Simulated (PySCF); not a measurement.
Single-point calculation, with input and output: RbF

The run: single-point calculation of RbF, multiplicity 3. Method and program: wB97M-V/def2-TZVP, UKS, core potentials def2-svp (PySCF 2.14.0).

The geometry is that of the parent species in another charge or spin state. The geometry comes from this level: PBE0-D4/def2-TZVP.

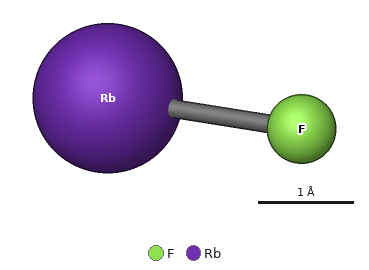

The structure as given in the input (ball-and-stick view, seen at a tilt). Sticks mark near contacts.

**The input (input.py)**
```python
from pyscf import gto, dft

mol = gto.M(
    atom=[
    ('F', (-0.000000, 0.000000, -0.070970)),
    ('Rb', (0.000000, -0.000000, 2.268560)),
],
    spin=2,
    max_memory=1860,
    ecp={'Rb': 'def2-svp'},
    basis='def2-tzvp',
    verbose=3,
)

mf = dft.UKS(mol)
mf.xc = 'wb97m-v'
mf.nlcgrids.level = 1
mf.grids.level = 5
mf.conv_tol = 1e-10
mf.kernel()
if not mf.converged:
    mf = mf.newton().run(mf.mo_coeff, mf.mo_occ)

e_final = mf.e_tot
print('E(%s) = %.9f' % ('WB97M-V', e_final))
```

Command:
```bash
OMP_NUM_THREADS=1 python input.py
```

**What the program printed**
```
WARN: HOMO -0.167627451846641 >= LUMO -0.663518119257838

WARN: HOMO -0.133158800107317 >= LUMO -0.214900620911976

WARN: HOMO -0.139856797332357 >= LUMO -0.206448700677221

WARN: HOMO -0.139002193061472 >= LUMO -0.21342455351067

WARN: HOMO -0.138538651938667 >= LUMO -0.210308082241625

WARN: HOMO -0.138368917863282 >= LUMO -0.210900100382837

WARN: HOMO -0.138332592409903 >= LUMO -0.210998258252609

WARN: HOMO -0.138313276338913 >= LUMO -0.211061572371342

WARN: HOMO -0.138310827540835 >= LUMO -0.211068493848693

WARN: HOMO -0.138310114213482 >= LUMO -0.211072840569891

WARN: HOMO -0.138310104378355 >= LUMO -0.211072932295735

WARN: HOMO -0.138310096368897 >= LUMO -0.211073344539784

converged SCF energy = -123.747961676362  <S^2> = 2.0019337  2S+1 = 3.0012889
E(WB97M-V) = -123.747961676
```

**Results in brief**

```json
{"quantity": "outcome", "value": "converged"}
{"quantity": "total energy", "value": "−123.747962 hartree"}
{"quantity": "basis functions", "value": "64"}
{"quantity": "⟨S²⟩", "value": "2.002"}
{"quantity": "dipole moment", "value": "1.66 D"}
{"quantity": "hardware", "value": "1 thread of Arm Neoverse V2, 24 GiB of memory available, shared host"}
{"quantity": "wall time", "value": "22 s"}
{"quantity": "peak memory", "value": "0.35 GiB"}
```
